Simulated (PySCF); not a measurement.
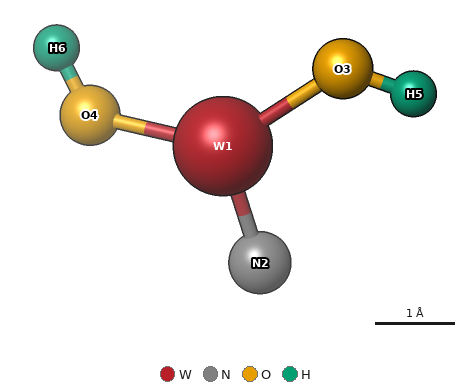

The input geometry (ball-and-stick view, seen at a tilt; atoms are numbered from 1 in the order of the input). Sticks mark near contacts. Bond lengths as drawn: H–O 0.96 Å, N–W 1.66 Å and O–W 1.89 to 1.91 Å.

WNH$_{2}$O$_{2}$: frequency calculation

The run: frequency calculation of WNH$_{2}$O$_{2}$, multiplicity 2. Method and program: UKS-based PBE0, W def2-TZVP with ECP60, N def2-TZVP, O def2-TZVP, H def2-TZVP; non-relativistic Hamiltonian with a scalar-relativistic core potential; density fitting (PySCF 2.14.0).

## The input
```python
from pyscf import gto, scf, dft
mol = gto.M(atom='''
W     -0.000880    -0.000647     0.058065
N      1.633906     0.009824    -0.244177
O     -0.694902     1.744820    -0.170107
O     -0.611880    -1.778439    -0.252439
H     -0.166209     2.494703    -0.452418
H     -1.531436    -2.041333    -0.333409''',
    basis={'W': 'def2-TZVP', 'N': 'def2-TZVP', 'O': 'def2-TZVP', 'H': 'def2-TZVP'},
    ecp={'W': 'def2-TZVP'},
    charge=0, spin=1)
mf = dft.UKS(mol, xc='PBE0')
mf.grids.atom_grid = (75, 302)
aux = {'W': 'def2-universal-JKFIT', 'N': 'def2-universal-JKFIT', 'O': 'def2-universal-JKFIT', 'H': 'def2-universal-JKFIT'}
mf = mf.density_fit(auxbasis=aux)
mf.conv_tol = 1e-09
mf.diis_space = 10
mf.max_cycle = 60
mf.verbose = 4
mf.kernel()
```

The script is an equivalent of the set-up of the self-consistent field. The run itself was carried out by a driver, which started from the orbitals of the step before it where there was one and computed the further properties.

Command:
```bash
OMP_NUM_THREADS=4 python axn.py task.json out
```

## Output
```
init E= -273.406277347939
  alpha nocc = 20  HOMO = -0.250266451263368  LUMO = -0.0606287382927526
  beta  nocc = 19  HOMO = -0.291745263352741  LUMO = -0.108420863993704
  HOMO = -0.250266451263  LUMO = -0.108420863994  gap/eV = 3.85982
cycle= 1 E= -273.40627734794  delta_E= -1.14e-12  |g|= 2.89e-06  |ddm|= 3.27e-06
  alpha nocc = 20  HOMO = -0.250266512109413  LUMO = -0.0606289473150952
  beta  nocc = 19  HOMO = -0.291744927388709  LUMO = -0.108420994649642
  HOMO = -0.250266512109  LUMO = -0.10842099465  gap/eV = 3.85981
Extra cycle  E= -273.406277347929  delta_E= 1.14e-11  |g|= 7.53e-06  |ddm|= 5.24e-06
converged SCF energy = -273.406277347929  <S^2> = 0.76136218  2S+1 = 2.0113301
```

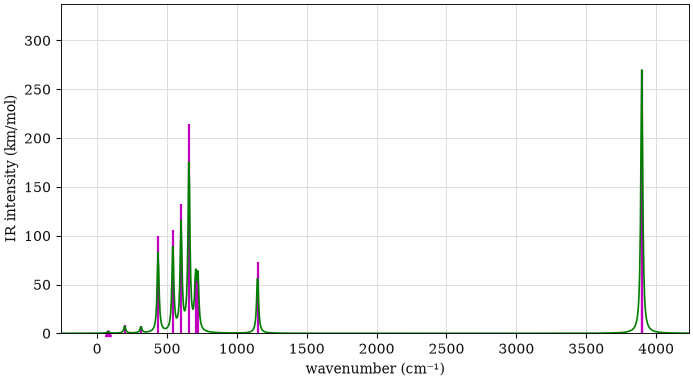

Harmonic infrared spectrum, unscaled: sticks (degenerate modes added up, dark ones marked on the axis) with a Lorentzian envelope of 16 cm⁻¹ full width, scaled to the tallest stick. 12 modes from 78 to 3900 cm⁻¹, none imaginary. The strongest line is at 3897 cm⁻¹ (270 km/mol). All modes, in cm⁻¹ (km/mol): 78 (2.1), 197 (8.9), 313 (7.5), 436 (99), 542 (106), 601 (133), 657 (214), 704 (61), 721 (62), 1148 (73), 3897 (270), 3900 (62).

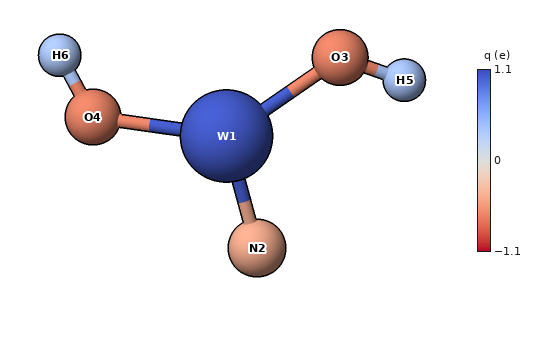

Mulliken charges, as the colour of each atom (ball-and-stick view, seen on its broad side; atoms are numbered from 1 in the order of the input; Mulliken charges depend strongly on the basis). By element: W +1.01, N −0.42, O −0.64 and H +0.33 to +0.36 e.

## Summary

| quantity | value |
| --- | --- |
| outcome | converged |
| total energy | −273.406277 hartree |
| ⟨S²⟩ | 0.761 |
| zero-point energy | 0.030060 hartree |
| dipole moment | 3.90 D |
| wavenumbers, lowest and highest | 78 and 3900 cm⁻¹ |
| hardware | 4 threads of AMD EPYC (Zen 5), 32 GiB of memory available, shared host |
| wall time | 2.2 min (CPU time 8.1 min) |
| peak memory | 1.9 GiB |
